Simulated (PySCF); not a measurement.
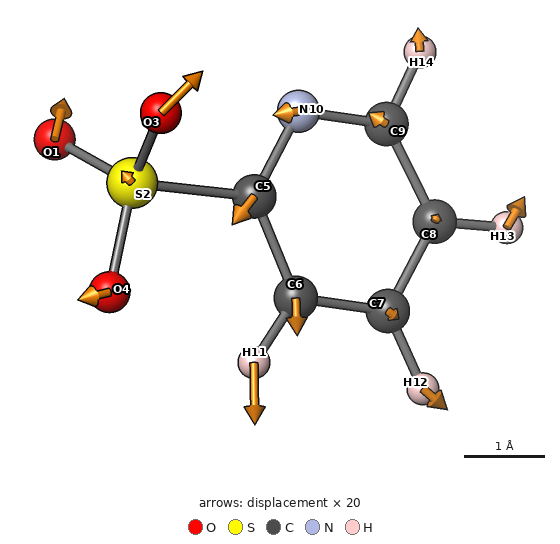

This is a relaxation of C5H4NO3S (charge −1). The starting structure is drawn; orange arrows show the displacements, magnified 20 times. The two geometries are superimposed by the best rigid fit.

The picture is a ball-and-stick view, seen at a tilt.

The start comes from GFN2-xTB.

Level of theory: PySCF, PBE0-D3(BJ)/def2-SVP geometry optimisation, gas phase. 

**Describe the change and its energy.**

H11 moves most after the best rigid fit: 0.041 Å. Largest moves by element: H 0.041 Å, O 0.038 Å, C 0.025 Å, N 0.019 Å, S 0.011 Å. Among the contacts that change: S2–O4 1.464 → 1.481 Å, O1–S2 1.458 → 1.473 Å, C9–H14 1.085 → 1.099 Å, C6–H11 1.078 → 1.091 Å. The energy falls by 0.064 eV in 10 geometry steps. The largest force component goes from 1.1 to 0.0082 eV/Å. The run took about 2.1 core-minutes on a shared host.

Limits of the set-up: the basis has no diffuse functions, which an anion needs.
